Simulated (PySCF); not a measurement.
# C10H10La (La(Cp)2+): the cost of one run

Program: PySCF 2.14.0. Level of theory: PBE0, La lcecp-1-SVP with ECP46, C def2-SVP, H def2-SVP; scalar-relativistic core potentials, no spin–orbit coupling. These are calculated values, not measurements.

1 further run of the same task is left out (for a known fault of the program).

## (1) The system as given

21 atoms, charge 1, spin multiplicity 1.

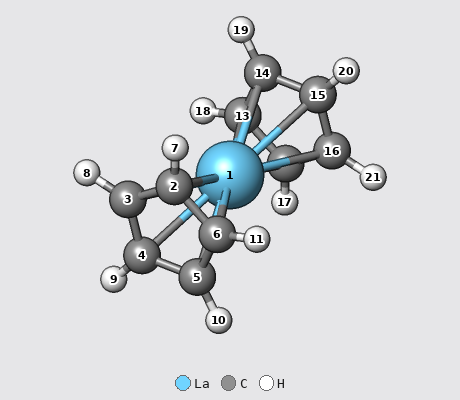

The geometry (lanthanum blue, carbon grey, hydrogen white); atoms are numbered from 1 in the order of the file.

Geometry (Å):

```xyz
21
C10H10La
La    0.0000    0.0000    0.0000
C     0.0000    1.2067    2.5084
C    -1.1476    0.3729    2.5084
C    -0.7093   -0.9762    2.5084
C     0.7093   -0.9762    2.5084
C     1.1476    0.3729    2.5084
H     0.0000    2.2971    2.5729
H    -2.1847    0.7098    2.5729
H    -1.3502   -1.8584    2.5729
H     1.3502   -1.8584    2.5729
H     2.1847    0.7098    2.5729
C     0.0000   -1.2067   -2.5084
C    -1.1476   -0.3729   -2.5084
C    -0.7093    0.9762   -2.5084
C     0.7093    0.9762   -2.5084
C     1.1476   -0.3729   -2.5084
H     0.0000   -2.2971   -2.5729
H    -2.1847   -0.7098   -2.5729
H    -1.3502    1.8584   -2.5729
H     1.3502    1.8584   -2.5729
H     2.1847   -0.7098   -2.5729
```

Formal oxidation states: La +3. Ligands: Cp is cyclopentadienyl. The 4f shell is empty and lies in the core potential. An earlier session relaxed this geometry at PBE0, La lcecp-1-SVP with ECP46, C def2-SVP, H def2-SVP (singlet, point group D5d). Its vibrations showed it to be a saddle point, relaxed within its symmetry.

Its energy there is -417.778463 Eh.

## (2) Multiplicity 3 at the relaxed geometry

run.py (the lines that set the calculation) reads:

```python
mol = gto.M(atom='''
La     0.00000     0.00000     0.00000
C      0.00000     1.20666     2.50845
C     -1.14760     0.37288     2.50845
C     -0.70926    -0.97621     2.50845
C      0.70926    -0.97621     2.50845
C      1.14760     0.37288     2.50845
H      0.00000     2.29711     2.57286
H     -2.18468     0.70985     2.57286
H     -1.35021    -1.85840     2.57286
H      1.35021    -1.85840     2.57286
H      2.18468     0.70985     2.57286
C      0.00000    -1.20666    -2.50845
C     -1.14760    -0.37288    -2.50845
C     -0.70926     0.97621    -2.50845
C      0.70926     0.97621    -2.50845
C      1.14760    -0.37288    -2.50845
H      0.00000    -2.29711    -2.57286
H     -2.18468    -0.70985    -2.57286
H     -1.35021     1.85840    -2.57286
H      1.35021     1.85840    -2.57286
H      2.18468    -0.70985    -2.57286''',
    basis={'La': 'lcecp-1-SVP', 'C': 'def2-SVP', 'H': 'def2-SVP'},
    ecp={'La': 'lcecp-1-SVP'},
    charge=1, spin=2)
mf = dft.UKS(mol, xc='PBE0')
mf.grids.atom_grid = (50, 194)  # f atoms: unpruned, at least (60, 302)
mf = mf.density_fit()  # fitting sets: La AutoAux, C def2-universal-JKFIT, H def2-universal-JKFIT
mf.conv_tol = 1e-08; mf.max_cycle = 55
mf.kernel(dm0)  # dm0: free metal ions and neutral atoms
```

Launch:

```console
$ OMP_NUM_THREADS=4 python run.py
```

**Question.** How long does this run take on 4 threads of Intel Xeon 6975P-C (Granite Rapids), shared host?

About 2.6 min.
